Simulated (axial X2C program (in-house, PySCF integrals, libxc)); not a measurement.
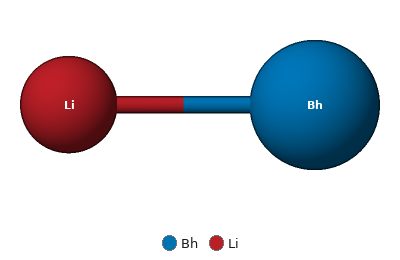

The molecule at the reference distance of 2.791 Å.

Run report: BhLi⁺, relativistic diatomic calculation

System: BhLi⁺. The reference is closed-shell BhLi²⁺; the roots are the vertical energy changes on adding an electron to it, which gives states of BhLi⁺. The distance is the PBE0 minimum at charge 1.
Method: EOM-EA-CCSD, two-component X2C with atomic mean-field Coulomb and Gaunt terms, Bh dyall-acv3z, Li dyall-acv3z (cores contracted) (axial X2C program (in-house, PySCF integrals, libxc)).

Output:
```
two-component X2C + atomic mean field  HF
basis functions 281  fitting functions 1196  grid points 5088
iter        total energy     max residual
   1     -41705.003205457     1.92e+00
   2     -41705.047570944     1.95e-02
   3     -41705.048115642     3.02e-03
   4     -41705.048206604     1.89e-03
   5     -41705.048242984     1.41e-04
   6     -41705.048249652     8.72e-05
   7     -41705.048251165     6.40e-05
   8     -41705.048251768     4.98e-05
   9     -41705.048252125     4.12e-05
  10     -41705.048252266     2.64e-05
  11     -41705.048252361     9.95e-06
  12     -41705.048252374     2.66e-06
  13     -41705.048252375     5.52e-07
converged
one-electron -56244.41011137  Coulomb 15175.19954679  exact exchange -643.94827832  xc functional 0.00000000  nuclear repulsion 60.86201530  atomic mean-field constant -52.75142477
correlated 6  virtual 354  natural virtual 92  E(MP2) -0.121288194  MP2 remainder -0.008516544
iter   CCSD correlation   residual
   1     -0.125835339   1.32e-01
   2     -0.135008842   7.75e-02
   3     -0.136815699   3.46e-02
   4     -0.137739181   1.88e-02
   5     -0.137980761   1.05e-02
   6     -0.138210635   6.66e-03
   7     -0.138289961   2.63e-03
   8     -0.138288534   8.99e-04
   9     -0.138289350   4.44e-04
  10     -0.138289859   2.38e-04
  11     -0.138292645   1.27e-04
  12     -0.138293153   6.14e-05
  13     -0.138293428   3.37e-05
  14     -0.138293477   1.84e-05
  15     -0.138293707   1.14e-05
  16     -0.138293924   7.72e-06
  17     -0.138294033   4.87e-06
  18     -0.138294083   2.91e-06
  19     -0.138294096   1.66e-06
(T) -0.007145756845786711  T1 0.0200  D1 0.0308  max T2 0.096
EOM-EA-CCSD roots
2*Omega      energy/Eh   energy/eV  one-particle weight
    1      -0.45493576    -12.3794      0.906
    1      -0.41464955    -11.2832      0.948
    1      -0.34746690     -9.4551      0.779
    1      -0.34646973     -9.4279      0.043
    1      -0.33231990     -9.0429      0.006
    3      -0.44904866    -12.2192      0.896
    3      -0.34429315     -9.3687      0.055
    3      -0.33249914     -9.0478      0.527
    3      -0.31480271     -8.5662      0.014
    5      -0.44320748    -12.0603      0.884
    5      -0.33788080     -9.1942      0.026
    7      -0.30769118     -8.3727      0.000
```

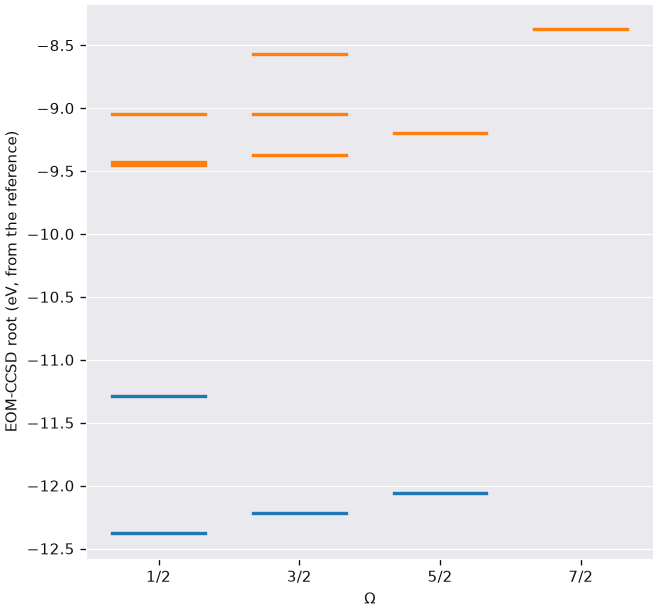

EOM-CCSD roots by Ω at 2.79 Å; roots whose one-particle weight is under 0.8 have the second colour. The lowest has Ω = 1/2 and lies at −12.379 eV, with one-particle weight 0.91. 8 of the 12 roots are less well described at this level.

The input:
```
{"zs": [107, 3], "q": 1, "bas": ["dyall-acv3z", "dyall-acv3z"], "r0": 2.74, "eom": "ea", "thr": -1.0, "nmax": 92, "grid": [1, 0.96, 1.045, 0.92, 1.09, 1.15]}
```

The line is the task of a batch: nuclear charges, charge, bases, a first guess of the distance and further settings. This report covers the levels named above. The log is that of the reference distance 2.791 Å.

Launched within a batch (the task file carries these settings):
```bash
python <driver script> task.json out
```

Key numbers:

| quantity | value |
| --- | --- |
| outcome | converged |
| HF energy of the reference BhLi²⁺ | −41705.04825 hartree |
| MP2 energy of the reference BhLi²⁺ | −41705.16954 hartree |
| CCSD energy of the reference BhLi²⁺ (with the MP2 share of the virtual spinors left out of the coupled-cluster step) | −41705.19506 hartree |
| CCSD(T) energy of the reference BhLi²⁺ | −41705.20221 hartree |
| T1 diagnostic (spinor form; for a closed shell √2 times the usual value) | 0.020 |
| hardware | 1 thread of Arm Neoverse N1, 98 GiB of memory available, shared host |
| wall time | 16 s |
| peak memory | 0.6 GiB |
